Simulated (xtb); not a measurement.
C$_{3}$H$_{9}$CuFPS: geometry relaxation (part 1 of 4)

System: C$_{3}$H$_{9}$CuFPS (Cu(SPMe3)F).
Method: GFN2-xTB (xtb 6.7.1 later snapshot).

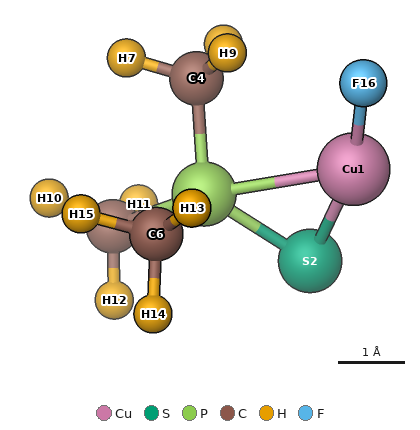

**Figure 1.** The structure as given in the input (ball-and-stick view, seen at a tilt; atoms are numbered from 1 in the order of the input). Sticks mark near contacts. Bond lengths as drawn: Cu–F 1.72 Å, Cu–P 2.49 Å, Cu–S 2.10 Å, C–H 1.06 to 1.22 Å, C–P 1.77 to 1.91 Å and P–S 1.97 Å.

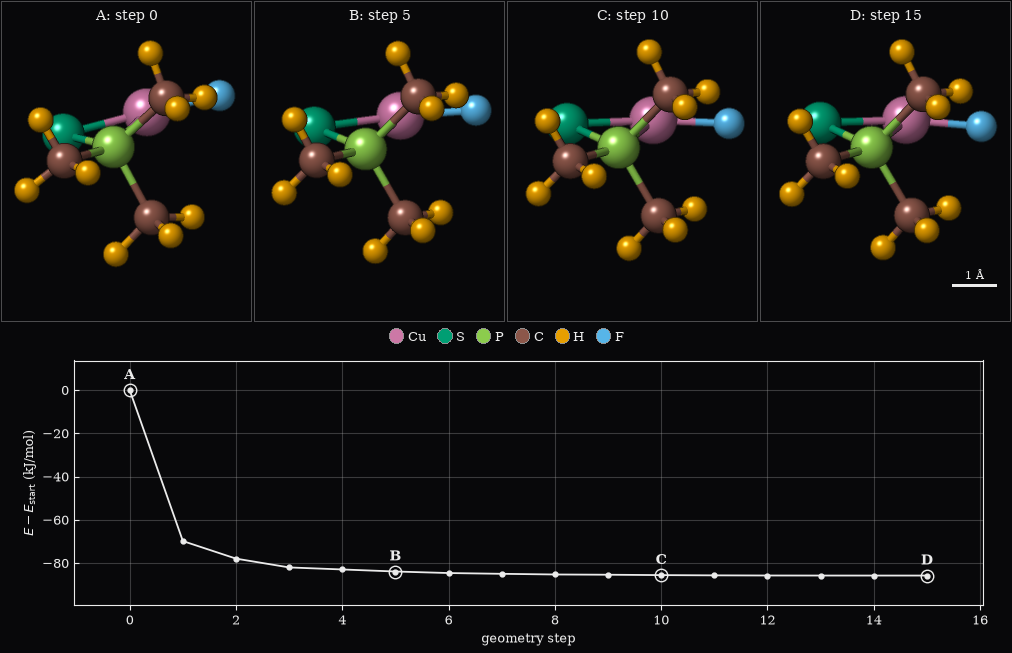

**Figure 2.** Frames of the relaxation (ball-and-stick view, seen at a tilt) above the curves, on which the letters mark them (steps are counted from 0).

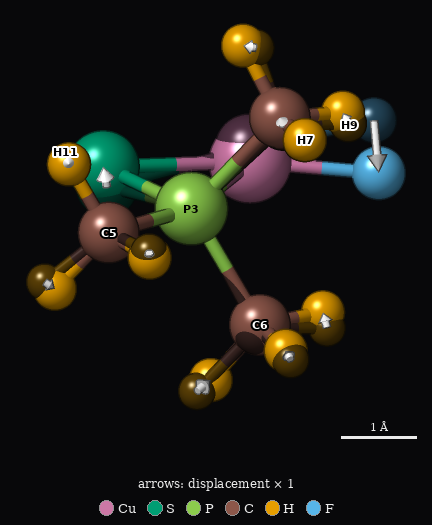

**Figure 3.** Start (faint) and end (solid) with the displacements as white arrows, at true length (ball-and-stick view, seen at a tilt). The two geometries are laid on each other by the best rigid fit. The energy falls by 85.7 kJ/mol in 15 geometry steps. The largest move after the best rigid fit is that of F16, 0.72 Å. Largest moves by element: F 0.72 Å, H 0.30 Å, S 0.30 Å, Cu 0.18 Å, C 0.15 Å, P 0.06 Å. Among the contacts that change: C6–H14 1.217 → 1.090 Å, C6–H15 1.203 → 1.089 Å, P3–C5 1.910 → 1.831 Å, C6–H13 1.161 → 1.091 Å. Among the angles that change: H11–C5–H12 99.1° → 108.5°, H7–C4–H8 101.1° → 109.8°, S2–P3–C4 125.7° → 117.7°. (Atoms are counted from 1 in the order of the input.)

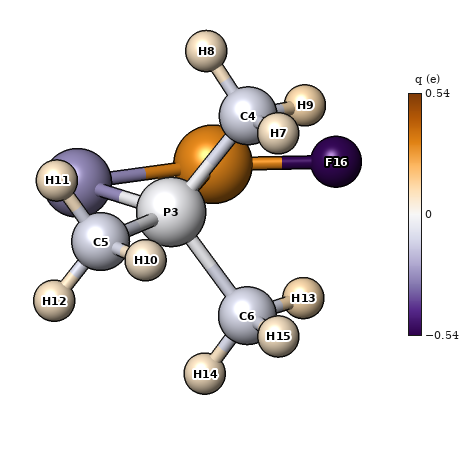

**Figure 4.** Mulliken charges, as the colour of each atom (ball-and-stick view, seen at a tilt; atoms are numbered from 1 in the order of the input). By element: Cu +0.32, S −0.27, P −0.02, C −0.10, H +0.07 to +0.12 and F −0.52 e.

The input and output of the run follow.

## Input file (struc.xyz)
```
16
C3H9CuFPS
Cu    -1.78612    -0.21900    -1.84660
S     -2.21569    -0.84725     0.10886
P     -0.39104    -0.11335     0.20744
C      0.13910     1.42707    -0.47499
C      0.09014    -0.00322     2.05213
C      0.86382    -1.33691    -0.38103
H      1.08762     1.74719     0.00738
H     -0.52247     2.27141    -0.22135
H      0.24732     1.39004    -1.53168
H      1.12513     0.29590     2.21490
H     -0.63505     0.71459     2.44674
H     -0.25935    -0.93385     2.60295
H      0.94970    -1.40138    -1.53676
H      0.61544    -2.40352     0.14926
H      1.99806    -1.12526    -0.04210
F     -1.09142     0.47502    -3.26104
```

## File .CHRG
```
0
```

## File .UHF
```
0
```

## File detailed.inp
```
$opt
   engine=lbfgs
$end
```

Launch command:
```bash
xtb struc.xyz -I detailed.inp -o normal > struc.out
```

## Log
```
* xtb version 6.7.1
   ID    Z sym.   atoms
    1   29 Cu     1
    2   16 S      2
    3   15 P      3
    4    6 C      4-6
    5    1 H      7-15
    6    9 F      16

           -------------------------------------------------
          |                Calculation Setup                |
           -------------------------------------------------

          program call               : xtb struc.xyz -I detailed.inp -o normal
          coordinate file            : struc.xyz
          omp threads                :                     1

           -------------------------------------------------
          |                 G F N 2 - x T B                 |
           -------------------------------------------------

      * Hamiltonian:
        H0-scaling (s, p, d)           1.850000    2.230000    2.230000
        zeta-weighting                 0.500000
      * Dispersion:
        s8                             2.700000
        a1                             0.520000
        a2                             5.000000
        s9                             5.000000
      * Repulsion:
        kExp                           1.500000    1.000000
        rExp                           1.000000
      * Coulomb:
        alpha                          2.000000
        third order                    shell-resolved
        anisotropic                    true
        a3                             3.000000
        a5                             4.000000
        cn-shift                       1.200000
        cn-exp                         4.000000
        max-rad                        5.000000

          ...................................................
          :                      SETUP                      :
          :.................................................:
          :  # basis functions                  55          :
          :  # atomic orbitals                  52          :
          :  # shells                           26          :
          :  # electrons                        50          :
          :  max. iterations                   250          :
          :  Hamiltonian                  GFN2-xTB          :
          :  restarted?                      false          :
          :  GBSA solvation                  false          :
          :  PC potential                    false          :
          :  electronic temp.          300.0000000     K    :
          :  accuracy                    1.0000000          :
          :  -> integral cutoff          0.2500000E+02      :
          :  -> integral neglect         0.1000000E-07      :
          :  -> SCF convergence          0.1000000E-05 Eh   :
          :  -> wf. convergence          0.1000000E-03 e    :
          :  Broyden damping             0.4000000          :
          :  net charge                          0          :
          :  unpaired electrons                  0          :
          ...................................................

 iter      E             dE          RMSdq      gap      omega  full diag
   1    -25.5524529 -0.255525E+02  0.533E+00    5.41       0.0  T
   2    -25.6259013 -0.734484E-01  0.386E+00    4.26       1.0  T
   3    -25.6365202 -0.106189E-01  0.209E+00    4.05       1.0  T
   4    -25.6384776 -0.195743E-02  0.799E-01    3.63       1.0  T
   5    -25.6388691 -0.391524E-03  0.382E-01    3.73       1.0  T
   6    -25.6390325 -0.163320E-03  0.226E-01    3.70       1.0  T
   7    -25.6390722 -0.397273E-04  0.111E-01    3.65       1.0  T
   8    -25.6390880 -0.158209E-04  0.601E-02    3.66       1.0  T
   9    -25.6390910 -0.299340E-05  0.217E-02    3.65       1.2  T
  10    -25.6390914 -0.388202E-06  0.104E-02    3.65       2.4  T
  11    -25.6390915 -0.130139E-06  0.568E-03    3.65       4.4  T
  12    -25.6390915 -0.159605E-07  0.382E-03    3.65       6.5  T
  13    -25.6390916 -0.194479E-07  0.153E-03    3.65      16.3  T
  14    -25.6390916 -0.434457E-08  0.757E-04    3.65      33.0  T
  15    -25.6390916 -0.282963E-09  0.220E-04    3.65     113.6  T

   *** convergence criteria satisfied after 15 iterations ***

         #    Occupation            Energy/Eh            Energy/eV
      -------------------------------------------------------------
         1        2.0000           -0.7285639             -19.8252
       ...           ...                  ...                  ...
        19        2.0000           -0.4063485             -11.0573
        20        2.0000           -0.3987564             -10.8507
        21        2.0000           -0.3569663              -9.7135
        22        2.0000           -0.3568871              -9.7114
        23        2.0000           -0.3472097              -9.4481
        24        2.0000           -0.3444822              -9.3738
        25        2.0000           -0.3421469              -9.3103 (HOMO)
        26                         -0.2081354              -5.6637 (LUMO)
        27                         -0.1936373              -5.2691
        28                         -0.1537753              -4.1844
        29                         -0.0668662              -1.8195
        30                         -0.0451197              -1.2278
       ...                                ...                  ...
        52                          1.5986309              43.5010
      -------------------------------------------------------------
                  HL-Gap            0.1340115 Eh            3.6466 eV
             Fermi-level           -0.2751411 Eh           -7.4870 eV

 SCC (total)                   0 d,  0 h,  0 min,  0.011 sec
 SCC setup                      ...        0 min,  0.000 sec (  0.621%)
 Dispersion                     ...        0 min,  0.000 sec (  0.461%)
 classical contributions        ...        0 min,  0.000 sec (  0.090%)
 integral evaluation            ...        0 min,  0.001 sec ( 12.147%)
 iterations                     ...        0 min,  0.007 sec ( 61.347%)
 molecular gradient             ...        0 min,  0.003 sec ( 24.611%)
 printout                       ...        0 min,  0.000 sec (  0.629%)

         :::::::::::::::::::::::::::::::::::::::::::::::::::::
         ::                     SUMMARY                     ::
         :::::::::::::::::::::::::::::::::::::::::::::::::::::
         :: total energy             -25.460538191894 Eh    ::
         :: gradient norm              0.135132471170 Eh/a0 ::
         :: HOMO-LUMO gap              3.646638446158 eV    ::
         ::.................................................::
         :: SCC energy               -25.639034050887 Eh    ::
         :: -> isotropic ES            0.061330704227 Eh    ::
         :: -> anisotropic ES          0.001234950012 Eh    ::
         :: -> anisotropic XC          0.004538537091 Eh    ::
         :: -> dispersion             -0.014409595263 Eh    ::
         :: repulsion energy           0.178495858993 Eh    ::
         :: add. restraining           0.000000000000 Eh    ::
         :: total charge               0.000000000000 e     ::
         :::::::::::::::::::::::::::::::::::::::::::::::::::::

      -----------------------------------------------------------
     |                       L-ANC optimizer                     |
      -----------------------------------------------------------
          low memory version by Sebastian Ehlert

          ...................................................
          :                      SETUP                      :
          :.................................................:
          :   energy convergence        0.5000000E-05 Eh    :
          :   grad. convergence         0.1000000E-02 Eh/a0 :
          :   optimization log               true           :
          :   writing optlog all                1     steps :
          :   Hessian reset                    20     steps :
          :   maximium step len.        1.0000000     a0    :
          :   LBFGS images                     20           :
          ...................................................
 * calculating model hessian...
Using Lindh-Hessian (1995)
 Shifting diagonal of input Hessian by    1.0000000000000000E-002
 Lowest  eigenvalues of input Hessian
    0.000000    0.000000    0.000000    0.000000    0.000000    0.000000
    0.010112    0.010838    0.012850    0.013094    0.013834    0.014499
    0.015650    0.017136    0.017787    0.020358    0.021488    0.034796
 Highest eigenvalues
    0.946186    1.008162    1.135463    1.137821    1.166891    1.282623

........................................................................
.............................. CYCLE    1 ..............................
........................................................................

 iter      E             dE          RMSdq      gap      omega  full diag
   1    -25.6791125 -0.256791E+02  0.837E-01    3.54       0.0  T
   2    -25.6795277 -0.415191E-03  0.450E-01    3.51       1.0  T
   3    -25.6795923 -0.645858E-04  0.210E-01    3.50       1.0  T
   4    -25.6796284 -0.360550E-04  0.101E-01    3.48       1.0  T
   5    -25.6796337 -0.534303E-05  0.536E-02    3.48       1.0  T
   6    -25.6796355 -0.181733E-05  0.307E-02    3.48       1.0  T
   7    -25.6796363 -0.795948E-06  0.150E-02    3.48       1.7  T
   8    -25.6796365 -0.172200E-06  0.439E-03    3.48       5.7  T
   9    -25.6796365 -0.131585E-07  0.227E-03    3.48      11.0  T
  10    -25.6796365 -0.381075E-08  0.951E-04    3.48      26.3  T
  11    -25.6796365 -0.691351E-09  0.504E-04    3.48      49.6  T
     SCC iter.                  ...        0 min,  0.005 sec
     gradient                   ...        0 min,  0.003 sec
 * total energy  :   -25.4871144 Eh     change       -0.2657617E-01 Eh
   gradient norm :     0.0528754 Eh/a0  converged?    E=F G=F D=F
   step length   :     0.3798450 a0

........................................................................
.............................. CYCLE    2 ..............................
........................................................................

 iter      E             dE          RMSdq      gap      omega  full diag
   1    -25.7067709 -0.257068E+02  0.518E-01    3.46       0.0  T
   2    -25.7069581 -0.187213E-03  0.282E-01    3.43       1.0  T
   3    -25.7069748 -0.167423E-04  0.170E-01    3.41       1.0  T
   4    -25.7069985 -0.237154E-04  0.575E-02    3.40       1.0  T
   5    -25.7070005 -0.202465E-05  0.256E-02    3.41       1.0  T
   6    -25.7070007 -0.150704E-06  0.157E-02    3.41       1.6  T
   7    -25.7070009 -0.243788E-06  0.818E-03    3.41       3.1  T
   8    -25.7070010 -0.466788E-07  0.255E-03    3.41       9.8  T
   9    -25.7070010 -0.520477E-08  0.138E-03    3.41      18.1  T
  10    -25.7070010 -0.119579E-08  0.822E-04    3.41      30.4  T
  11    -25.7070010 -0.713477E-09  0.319E-04    3.41      78.3  T
     SCC iter.                  ...        0 min,  0.005 sec
     gradient                   ...        0 min,  0.003 sec
 * total energy  :   -25.4902064 Eh     change       -0.3092060E-02 Eh
   gradient norm :     0.0315183 Eh/a0  converged?    E=F G=F D=F
   step length   :     0.3906135 a0

........................................................................
.............................. CYCLE    3 ..............................
........................................................................

 iter      E             dE          RMSdq      gap      omega  full diag
   1    -25.6984059 -0.256984E+02  0.316E-01    3.44       0.0  T
   2    -25.6984587 -0.527998E-04  0.153E-01    3.44       1.0  T
   3    -25.6984589 -0.208564E-06  0.103E-01    3.44       1.0  T
   4    -25.6984695 -0.106565E-04  0.356E-02    3.44       1.0  T
   5    -25.6984704 -0.864166E-06  0.744E-03    3.44       3.4  T
   6    -25.6984704 -0.210549E-07  0.412E-03    3.44       6.1  T
   7    -25.6984704 -0.140537E-07  0.218E-03    3.43      11.5  T
   8    -25.6984704 -0.297088E-08  0.666E-04    3.43      37.5  T
   9    -25.6984704 -0.309857E-09  0.391E-04    3.43      63.9  T
     SCC iter.                  ...        0 min,  0.004 sec
     gradient                   ...        0 min,  0.003 sec
 * total energy  :   -25.4917562 Eh     change       -0.1549810E-02 Eh
   gradient norm :     0.0074952 Eh/a0  converged?    E=F G=F D=F
   step length   :     0.2016644 a0

........................................................................
.............................. CYCLE    4 ..............................
........................................................................

 iter      E             dE          RMSdq      gap      omega  full diag
   1    -25.6977584 -0.256978E+02  0.211E-01    3.46       0.0  T
   2    -25.6977637 -0.534155E-05  0.116E-01    3.46       1.0  T
   3    -25.6977642 -0.484416E-06  0.369E-02    3.46       1.0  T
   4    -25.6977656 -0.142236E-05  0.158E-02    3.46       1.6  T
   5    -25.6977657 -0.118286E-06  0.698E-03    3.46       3.6  T
   6    -25.6977658 -0.277177E-07  0.366E-03    3.45       6.8  T
   7    -25.6977658 -0.122700E-07  0.145E-03    3.45      17.2  T
   8    -25.6977658 -0.162142E-08  0.719E-04    3.45      34.8  T
   9    -25.6977658 -0.419679E-09  0.311E-04    3.45      80.3  T
     SCC iter.                  ...        0 min,  0.004 sec
     gradient                   ...        0 min,  0.003 sec
 * total energy  :   -25.4921134 Eh     change       -0.3571624E-03 Eh
   gradient norm :     0.0048721 Eh/a0  converged?    E=F G=F D=F
   step length   :     0.1784891 a0

........................................................................
.............................. CYCLE    5 ..............................
........................................................................
```

The xtb run behind this (16 atoms in its input) needed 0.15 s of wall time on one thread of Arm Neoverse V2. The host was shared with other jobs, which can slow a run.
